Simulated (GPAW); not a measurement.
Property calculation, with input and output: CH₂AlFO

- system: CH₂AlFO, SMILES [F][Al]1[CH2][O]1
- method: PBE/real-space grid, RKS, scalar-relativistic datasets (GPAW 26.7.0)

The geometry comes from this level: GFN2-xTB.

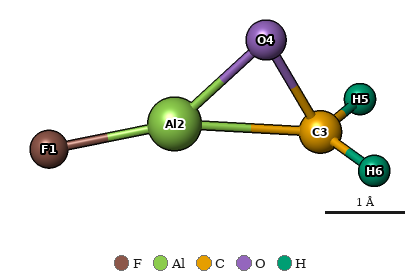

Fig. 1: The structure (ball-and-stick view, seen at a tilt; atoms are numbered from 1 in the order of the input). Sticks mark near contacts. Bond lengths as drawn: Al–C 1.89 Å, Al–F 1.64 Å, Al–O 1.67 Å, C–H 1.08 Å and C–O 1.58 Å.

## Input file (calc.py)
```python
import numpy as np
from ase.io import read
from ase.units import Debye
from gpaw import GPAW

atoms = read('molecule.xyz')
atoms.center(vacuum=4.5)

gpaw_calc = GPAW(mode='fd', h=0.18, xc='PBE', maxiter=150, txt='-')
atoms.calc = gpaw_calc

energy = atoms.get_potential_energy()
print(f'Energy: {energy:.5f} eV')
forces = atoms.get_forces()
print('Forces (eV/Ang)')
for symbol, f in zip(atoms.symbols, forces):
    print(f'{symbol:2} {f[0]:9.4f} {f[1]:9.4f} {f[2]:9.4f}')
dipole = atoms.get_dipole_moment() / Debye
print(f'Dipole: {np.linalg.norm(dipole):.3f} D')
homo, lumo = gpaw_calc.get_homo_lumo()
print(f'HOMO: {homo:.3f} eV')
print(f'LUMO                    {lumo:.3f} eV')
print(f'Gap = {lumo - homo:.3f} eV')
```

## File molecule.xyz
```
6

F     -0.387130    -2.587860     0.665090
Al    -0.237570    -1.021740     0.196360
C      0.368410     0.761680     0.005960
O     -0.883490     0.183320    -0.764930
H      1.101530     1.077380    -0.726740
H      0.038240     1.587220     0.624260
```

Hardware: 1 thread of Arm Neoverse V1, 24 GiB of memory available, shared host.

Command:
```bash
python calc.py > calc.log
```

## What the program printed
```
__  _  _
 | _ |_)|_||  |
 |__||  | ||/\| - 26.7.0

units:  Angstrom and eV
cores:  1
OpenMP: False

Versions:
  Python: 3.12.14
  ASE:    3.29.0
  Numpy:  2.5.5
  Scipy:  1.18.1
  Libxc:  7.0.0

        _gpaw.cpython-312-aarch64-linux-gnu.so

Input parameters:
  mode=FD(),
  h=0.18,
  maxiter=150,
  xc=XC(name='PBE')

Diagonalizing LCAO Hamiltonian
Converting LCAO to fd mode
         .--------------------------.
        /|                          |
       / |                          |
      /  |                          |
     /   |                          |
    /    |                          |
   /     |                          |
  /      |                          |
 *       |          H               |
 |       |                          |
 |       |          C H             |
 |       |      FAl                 |
 |       |                          |
 |       .--------------------------.
 |      /                          /
 |     /                          /
 |    /                          /
 |   /                          /
 |  /                          /
 | /                          /
 |/                          /
 *--------------------------*

Atoms  # Å, Bohr magnetons
|   | symbol |        x |        y |        z |    initial magnetic moments |
|---|--------|----------|----------|----------|-----------------------------|
| 0 |      F | 4.996360 | 4.500000 | 5.930020 | ( 0.0000,  0.0000,  0.0000) |
| 1 |     Al | 5.145920 | 6.066120 | 5.461290 | ( 0.0000,  0.0000,  0.0000) |
| 2 |      C | 5.751900 | 7.849540 | 5.270890 | ( 0.0000,  0.0000,  0.0000) |
| 3 |      O | 4.500000 | 7.271180 | 4.500000 | ( 0.0000,  0.0000,  0.0000) |
| 4 |      H | 6.485020 | 8.165240 | 4.538190 | ( 0.0000,  0.0000,  0.0000) |
| 5 |      H | 5.421730 | 8.675080 | 5.889190 | ( 0.0000,  0.0000,  0.0000) |

Unit cell  # Å
| periodic |         x |         y |         z |   lengths |    angles |
|----------|-----------|-----------|-----------|-----------|-----------|
|       no | 10.985020 |  0.000000 |  0.000000 | 10.985020 | 90.000000 |
|       no |  0.000000 | 13.175080 |  0.000000 | 13.175080 | 90.000000 |
|       no |  0.000000 |  0.000000 | 10.430020 | 10.430020 | 90.000000 |

Number of symmetries: 1
Symmetry operations  # r_c * U_cc + t_c -> r_c
|   | kind |            matrix            |
|---|------|------------------------------|
| 0 |  E   |  1, 0, 0,  0, 1, 0,  0, 0, 1 |

BZ-sampling:
  Number of BZ points: 1
  Number of IBZ points: 1

  Monkhorst-Pack size: [1, 1, 1]
  Monkhorst-Pack shift: [0, 0, 0]

K-points  # in reciprocal-cell coordinates
|   |                                coordinates |     weight |
|---|--------------------------------------------|------------|
| 0 | (  0.00000000,   0.00000000,   0.00000000) | 1.00000000 |

Uniform wave function grid shape: (np.int64(59), np.int64(71), np.int64(55))
Spin-components: 1 (collinear spins)
Bands:           18
Projectors:      26
Spin-degeneracy: 2
Datatype:        float64

  Storage: CPU
  Wave functions: 33_176_880 bytes (33_176_880 per core)

Parallelization:
  kpt:    1
  domain: 1
  band:   1

Density:
  Valence electrons: 22.0
  Components: 1
  Grid points: [60 72 56]
  Charge: 0.0  # |e|

Potential:
  Grid points: [60 72 56]

species:
  F:
    name:    Fluorine
    Z:       9.0
    valence: 7
    core:    2
    charge:  0.0  # [|e|]
    file:    F.PBE.gz
    compensation charges:
      type: gauss
      rc: 0.20  # [Å]
      lmax: 2
    cutoffs:
      filter: 1.14  # [Å]
      core: 0.74  # [Å]
    projectors
    | kind |    occ | energy [eV] | rcut [Å] |
    |------|--------|-------------|----------|
    |   2s |  2.000 |     -29.898 |    0.635 |
    |   2p |  5.000 |     -11.110 |    0.635 |
    |    s |        |      -2.687 |    0.635 |
    |    p |        |      16.102 |    0.635 |
    |    d |        |       0.000 |    0.635 |

    Using partial waves for F as LCAO basis

  Al:
    name:    Aluminium
    Z:       13.0
    valence: 3
    core:    10
    charge:  0.0  # [|e|]
    file:    Al.PBE.gz
    compensation charges:
      type: gauss
      rc: 0.34  # [Å]
      lmax: 2
    cutoffs:
      filter: 1.91  # [Å]
      core: 2.36  # [Å]
    projectors
    | kind |    occ | energy [eV] | rcut [Å] |
    |------|--------|-------------|----------|
    |   3s |  2.000 |      -7.753 |    1.085 |
    |   3p |  1.000 |      -2.712 |    1.085 |
    |    s |        |      19.459 |    1.085 |
    |    p |        |      24.499 |    1.085 |
    |    d |        |       0.000 |    1.085 |

    Using partial waves for Al as LCAO basis

  C:
    name:    Carbon
    Z:       6.0
    valence: 4
    core:    2
    charge:  0.0  # [|e|]
    file:    C.PBE.gz
    compensation charges:
      type: gauss
      rc: 0.20  # [Å]
      lmax: 2
    cutoffs:
      filter: 1.14  # [Å]
      core: 1.14  # [Å]
    projectors
    | kind |    occ | energy [eV] | rcut [Å] |
    |------|--------|-------------|----------|
    |   2s |  2.000 |     -13.751 |    0.635 |
    |   2p |  2.000 |      -5.284 |    0.635 |
    |    s |        |      13.461 |    0.635 |
    |    p |        |      21.927 |    0.635 |
    |    d |        |       0.000 |    0.635 |

    Using partial waves for C as LCAO basis

  O:
    name:    Oxygen
    Z:       8.0
    valence: 6
    core:    2
    charge:  0.0  # [|e|]
    file:    O.PBE.gz
    compensation charges:
      type: gauss
      rc: 0.21  # [Å]
      lmax: 2
    cutoffs:
      filter: 1.17  # [Å]
      core: 0.83  # [Å]
    projectors
    | kind |    occ | energy [eV] | rcut [Å] |
    |------|--------|-------------|----------|
    |   2s |  2.000 |     -23.961 |    0.688 |
    |   2p |  4.000 |      -9.029 |    0.598 |
    |    s |        |       3.251 |    0.688 |
    |    p |        |      18.182 |    0.598 |
    |    d |        |       0.000 |    0.619 |

    Using partial waves for O as LCAO basis

  H:
    name:    Hydrogen
    Z:       1.0
    valence: 1
    core:    0
    charge:  0.0  # [|e|]
    file:    H.PBE.gz
    compensation charges:
      type: gauss
      rc: 0.15  # [Å]
      lmax: 2
    cutoffs:
      filter: 0.85  # [Å]
      core: 0.53  # [Å]
    projectors
    | kind |    occ | energy [eV] | rcut [Å] |
    |------|--------|-------------|----------|
    |   1s |  1.000 |      -6.494 |    0.476 |
    |    s |        |      20.717 |    0.476 |
    |    p |        |       0.000 |    0.476 |

    Using partial waves for H as LCAO basis

Reference energy: -12410.964791  # eV

eigensolver:
  PPCG
  Converge bands: occupied
  niter=2

density mixing:
  MSR1-Mixer
  Pratt-step length: 0.05
  Maximum mixing coefficient: 0.75
  Old densities: 10
  SVD Regularization: 0.005
  Good broyden scale: 1.0
  Trust region scale: 1.0
  Backstep threshold: 4.0
  History deletion threshold: 6.0
  Fourier metric: weight=20.0, sigma=0.015

occupation numbers:
  # Zero width

FastPoissonSolver using
    Stencil: 6*3+1=19 point O(h^6) finite-difference Laplacian
    FFT axes: []
    FST axes: [np.int64(2), np.int64(0), np.int64(1)]

xc functional:
  name: PBE with 2 nearest neighbor stencil
interpolation: tri-quintic # 5. degree polynomial

Initialization done in: 1.806 s

convergence criteria:
- Maximum [total energy] change in last 3 cyles: 0.0005 eV / valence electron
- Maximum integral of absolute [dens]ity change: 0.0001 electrons / valence electron
- Maximum integral of absolute [eigenst]ate change: 4e-08 eV^2 / valence electron
maximum number of iterations: 150

SCF iterations
|iter     |     time |      energy | eigst |  dens |
|---------|----------|-------------|-------|-------|
|iter:   1| 00:00:02 |  -35.692685 | +1.04 |       |
|iter:   2| 00:00:04 |  -34.652021 | -0.12 | -0.66 |
|iter:   3| 00:00:05 |  -31.105130 | +0.41 | -0.71 |
|iter:   4| 00:00:06 |  -31.019584 | -0.28 | -1.23 |
|iter:   5| 00:00:08 |  -31.007086 | -1.17 | -1.53 |
|iter:   6| 00:00:09 |  -31.003016 | -1.66 | -2.13 |
|iter:   7| 00:00:10 |  -31.003056c| -2.66 | -2.51 |
|iter:   8| 00:00:12 |  -31.003129c| -3.34 | -2.86 |
|iter:   9| 00:00:13 |  -31.003133c| -4.34 | -3.32 |
|iter:  10| 00:00:14 |  -31.003135c| -4.96 | -3.69 |
|iter:  11| 00:00:16 |  -31.003135c| -5.81 | -4.44c|
|iter:  12| 00:00:17 |  -31.003135c| -6.52 | -4.77c|
|iter:  13| 00:00:19 |  -31.003135c| -7.31 | -5.38c|
|iter:  14| 00:00:19 |  -31.003135c| -7.76c| -5.70c|

Converged in 14 steps
SCF loop duration: 18.039 s (1.289 s/step)
Energy contributions relative to reference atoms: (reference = -12410.964791)

Energy contributions:
  Kinetic:          38.388147
  Coulomb:         -38.666344
  Zero:              0.849252
  External:          0.000000
  Xc:              -31.574190
  Entropy:           0.000000
  Spinorbit:         0.000000
  ----------------------------
  Free energy:     -31.003135
  Extrapolated:    -31.003135

dipole moment: (0.226482, -0.057279, 0.201675)  # |e|*Ang

Fermi level: -4.242
Eigenvalues  # (at kpt = [0.000, 0.000, 0.000])
| band index |      eig [eV] | occ [0-2] |
|------------|---------------|-----------|
|          0 |       -29.377 |     2.000 |
|        ... |               |           |
|          3 |       -11.789 |     2.000 |
|          4 |       -10.730 |     2.000 |
|          5 |       -10.405 |     2.000 |
|          6 |       -10.402 |     2.000 |
|          7 |       -10.119 |     2.000 |
|          8 |        -9.064 |     2.000 |
|          9 |        -6.683 |     2.000 |
|         10 |        -5.878 |     2.000 |
|         11 |        -2.607 |     0.000 |
|         12 |        -1.169 |     0.000 |
|         13 |        -0.385 |     0.000 |
|         14 |         0.317 |     0.000 |
|         15 |         0.704 |     0.000 |
|         16 |         0.984 |     0.000 |
|         17 |         1.366 |     0.000 |

Gap: 3.271 eV
Transition (v -> c):
  (s=0, k=0, n=10, [0.00, 0.00, 0.00]) -> (s=0, k=0, n=11, [0.00, 0.00, 0.00])
No difference between direct/indirect transitions
vacuum-level: 0.000  # V
Energy: -31.00313 eV

Forces  # eV/Ang
|        x |        y |        z |
|----------|----------|----------|
|  0.03850 | -0.68803 | -0.01247 |  # F    0
|  0.69459 |  0.10842 |  0.51583 |  # Al   1
| -0.63155 | -0.55855 | -0.31447 |  # C    2
| -0.42792 |  0.65579 | -0.52064 |  # O    3
|  0.40547 |  0.08685 | -0.11842 |  # H    4
|  0.02285 |  0.27256 |  0.35145 |  # H    5

Force computation time: 0.077  # s
Forces (eV/Ang)
F     0.0385   -0.6880   -0.0125
Al    0.6946    0.1084    0.5158
C    -0.6315   -0.5585   -0.3145
O    -0.4279    0.6558   -0.5206
H     0.4055    0.0868   -0.1184
H     0.0229    0.2726    0.3514
Dipole: 1.482 D
HOMO: -5.878 eV
LUMO                    -2.607 eV
Gap = 3.271 eV
```

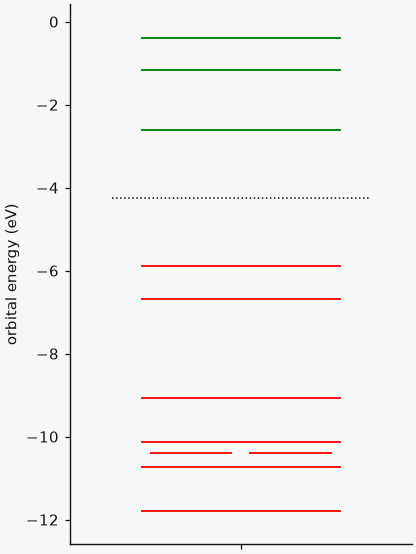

Fig. 2: Orbital energies near the frontier; the dotted line parts filled from empty levels, and levels within 0.02 eV of each other stand side by side. Highest filled −5.88 eV, lowest empty −2.61 eV, 3.27 eV apart.

## Key numbers

| quantity | value |
| --- | --- |
| outcome | converged |
| energy relative to the program's reference atoms | −31.0031 eV |
| largest force | 0.940 eV/Å |
| HOMO | −5.88 eV |
| LUMO | −2.61 eV |
| dipole moment | 1.48 D |
| wall time | 21 s |
| peak memory | 0.67 GiB |
